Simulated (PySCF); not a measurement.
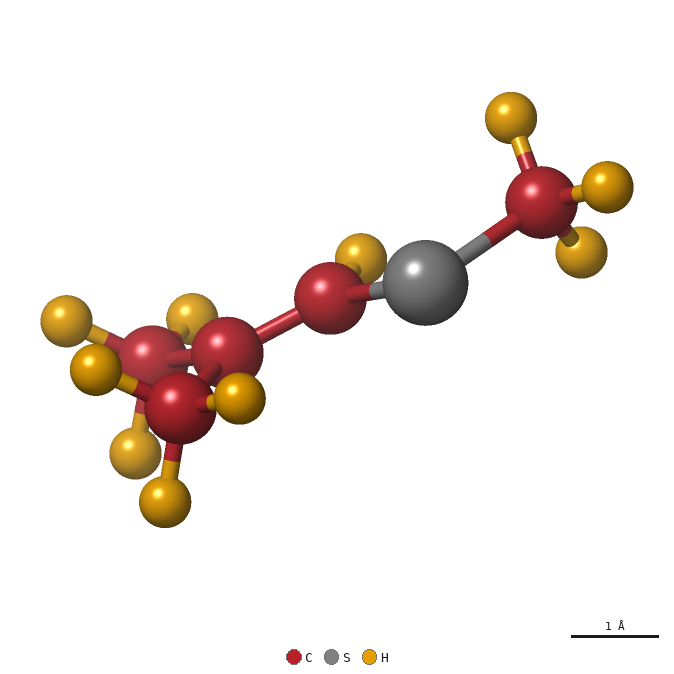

Source: calculation with PySCF.

Ball-and-stick drawing of a structure. Every bond is drawn as one stick, whatever its order.

Give the formula.

Answer. C5H10S, 16 atoms: 5 carbon, 10 hydrogen and 1 sulfur.

Write the SMILES.

Answer. CSC=C(C)C

Which point group does it belong to?

Answer. Cs.

Run time: the PBE0-D3(BJ)/def2-SVP geometry optimisation behind this (16 atoms in its input) took 36 s of wall time on one thread (processor not recorded).
